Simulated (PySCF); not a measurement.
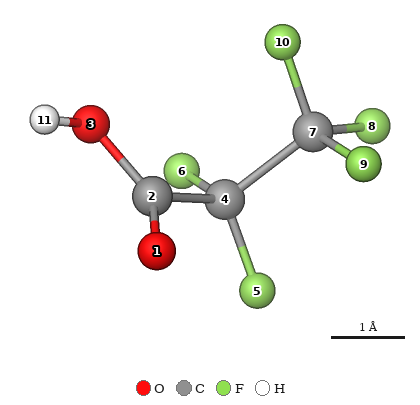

**Figure 1.** The input geometry (ball-and-stick view, seen at a tilt; atoms are numbered from 1 in the order of the input).

# NMR shielding calculation, with input and output: C$_{3}$HF$_{5}$O$_{2}$

System: C$_{3}$HF$_{5}$O$_{2}$ (pentafluoropropionic acid).
Method: GIAO PBE0/pcSseg-1 NMR shielding, non-relativistic, gas phase (PySCF 2.14.0).

The geometry comes from this level: GFN2-xTB, NEB image 0 of 0 to 8. It belongs to a series of runs on one base structure; here: NEB image 0 of 0 to 8. Figures and captions count atoms from 1; the log counts them from 0 in places.

The input
```
{"job": {"kind": "nmr", "xc": "PBE0", "basis": "pcSseg-1", "pop": false}, "charge": 0, "multiplicity": 1}
O      1.661100     0.912900    -1.013400
C      1.187700     0.103300    -0.282500
O      1.725000    -0.396700     0.808600
C     -0.235300    -0.498600    -0.491600
F     -0.554800    -0.509100    -1.798500
F     -0.300400    -1.771300    -0.054000
C     -1.288600     0.350000     0.276200
F     -2.498800    -0.188200     0.218000
F     -1.355900     1.579400    -0.227700
F     -0.949300     0.460700     1.562300
H      2.614700    -0.039800     0.976700
```

The first line tells a small driver script what to run in PySCF; the rest is the geometry in Å.

Run on 1 CPU thread, shared host.

Command:
```bash
OMP_NUM_THREADS=1 python <driver script> task.json out
```

What the program printed
```
coarse grid: 11480 points
cycle   1  E = -763.3108321991  dE =  2.062e+00  |g| = 1.444e+00  |ddm| = 3.018e+00
cycle   2  E = -762.4781816357  dE =  8.327e-01  |g| = 2.675e+00  |ddm| = 2.289e+00
cycle   3  E = -763.6478475754  dE = -1.170e+00  |g| = 3.616e-01  |ddm| = 1.672e+00
cycle   4  E = -763.6668553865  dE = -1.901e-02  |g| = 1.687e-01  |ddm| = 3.001e-01
cycle   5  E = -763.6716759805  dE = -4.821e-03  |g| = 2.370e-02  |ddm| = 1.005e-01
cycle   6  E = -763.6717733246  dE = -9.734e-05  |g| = 8.526e-03  |ddm| = 2.021e-02
cycle   7  E = -763.6717850099  dE = -1.169e-05  |g| = 2.007e-03  |ddm| = 5.215e-03
cycle   8  E = -763.6717856167  dE = -6.068e-07  |g| = 5.275e-04  |ddm| = 1.481e-03
final grid: 119432 points
cycle   9  E = -763.7802090284  dE = -4.378e-05  |g| = 1.057e-02  |ddm| = 2.304e-02
cycle  10  E = -763.7801726591  dE =  3.637e-05  |g| = 1.808e-02  |ddm| = 1.521e-02
cycle  11  E = -763.7802271967  dE = -5.454e-05  |g| = 2.085e-03  |ddm| = 9.985e-03
cycle  12  E = -763.7802279506  dE = -7.539e-07  |g| = 3.571e-04  |ddm| = 1.333e-03
cycle  13  E = -763.7802279710  dE = -2.047e-08  |g| = 9.446e-05  |ddm| = 2.467e-04
cycle  14  E = -763.7802279723  dE = -1.316e-09  |g| = 2.813e-05  |ddm| = 7.484e-05
cycle  15  E = -763.7802279724  dE = -1.080e-10  |g| = 7.246e-06  |ddm| = 1.883e-05
```

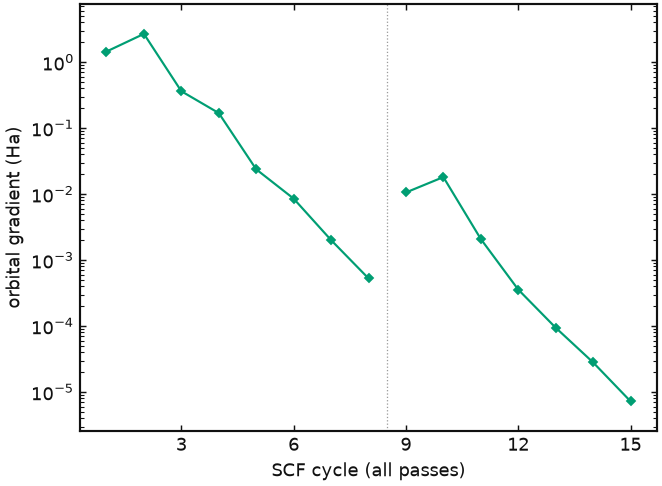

**Figure 2.** Convergence of the self-consistent field: orbital gradient against the SCF cycle. The dotted line marks the change from a coarse to the final integration grid. The first 8 cycles use a coarse grid, the final grid takes over at cycle 9, and the field converges after 15 cycles in all.

```
converged SCF energy = -763.7802279724

GIAO shielding tensors (ppm)
atom      isotropic    diamagn.    paramagn.     s11        s22        s33       span
  0 O     -107.832     399.446    -507.278   -354.197   -259.130    289.832    644.029
  1 C       22.732     250.781    -228.048    -84.033     73.453     78.778    162.811
  2 O      133.277     391.367    -258.090    -20.540    184.739    235.631    256.171
  3 C       71.570     240.711    -169.142     52.546     73.952     88.212     35.665
  4 F      312.641     469.886    -157.245    215.290    357.881    364.750    149.460
  5 F      313.337     470.969    -157.632    211.896    361.112    367.005    155.109
  6 C       59.246     241.188    -181.942     49.159     62.313     66.266     17.107
  7 F      273.152     469.115    -195.963    199.735    269.131    350.589    150.853
  8 F      263.260     472.078    -208.818    188.346    263.115    338.319    149.973
  9 F      262.225     473.418    -211.194    187.720    258.142    340.812    153.092
 10 H       24.821      28.716      -3.895     19.037     21.430     33.995     14.959
```

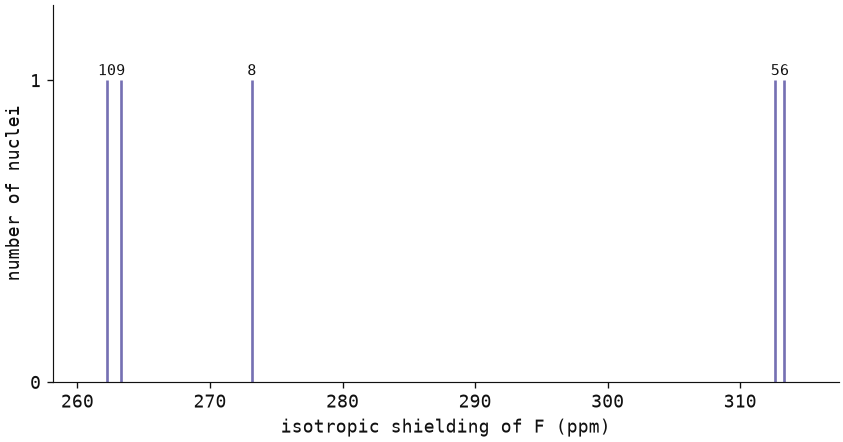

**Figure 3.** Isotropic shieldings of the fluorine nuclei in this fixed geometry, labelled by atom number; shielding grows to the right, so chemical shift grows to the left. The least shielded is F10 (262.2 ppm), the most shielded F6 (313.3 ppm).

Summary

```json
{"quantity": "outcome", "value": "converged"}
{"quantity": "total energy", "value": "−763.780228 hartree"}
{"quantity": "HOMO", "value": "−9.22 eV"}
{"quantity": "LUMO", "value": "−1.17 eV"}
{"quantity": "dipole moment", "value": "2.51 D"}
{"quantity": "isotropic shielding, O", "value": "−107.8 to 133.3 ppm"}
{"quantity": "isotropic shielding, C", "value": "22.7 to 71.6 ppm"}
{"quantity": "isotropic shielding, F", "value": "262.2 to 313.3 ppm"}
{"quantity": "isotropic shielding, H", "value": "24.8 ppm"}
{"quantity": "wall time", "value": "54 s"}
{"quantity": "peak memory", "value": "0.76 GiB"}
```

Hardware used: one thread of AMD EPYC. The machine was shared with other jobs.
